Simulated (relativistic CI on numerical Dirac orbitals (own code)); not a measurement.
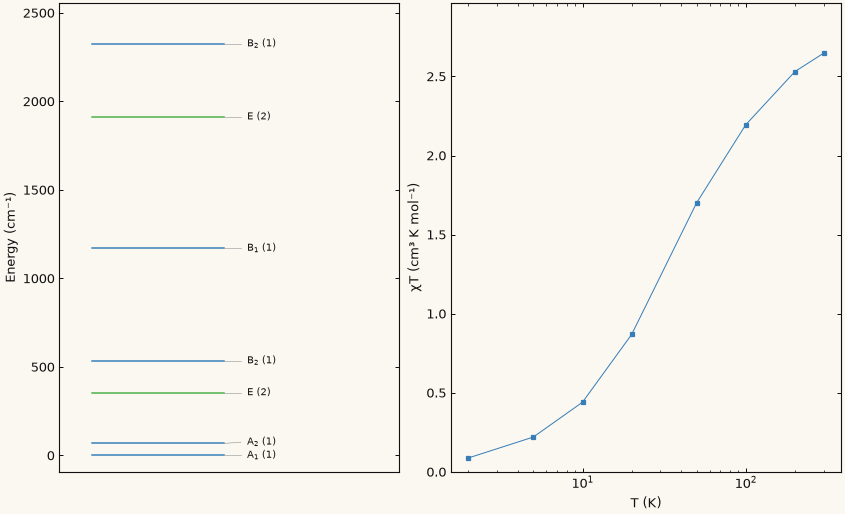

Ni²⁺ (3d⁸) in a field of D4h symmetry with 10Dq = 8,850, Ds = 2,590, Dt = 890 cm⁻¹. Labels give the double-group representation and, in brackets, the degeneracy; the lowest 7 of 35 levels are drawn. The calculation used relativistic CI on Dirac orbitals, KLI exchange-only orbitals, Breit term, model QED, unscaled Slater integrals (radial Dirac CI code). One open-shell configuration in a parametric field without covalency; powder susceptibility by Van Vleck's formula.

Q: What are the ground level and the first gap?

A: The free ion's lowest level is ³F₄. The ground level is A₁, a singlet, with total spin S = 1.00 (from expectation values). The next level lies at 67 cm⁻¹ (A₂). The field lowers the ground state by 5,110 cm⁻¹ against the free ion. χT is 0.0881 cm³ K mol⁻¹ at 2 K, 1.70 at 50 K and 2.65 at 300 K, an effective moment of 4.60 μB at room temperature.

Known limits: the configuration is the one typed, which at low charge need not be the free ion's ground configuration.
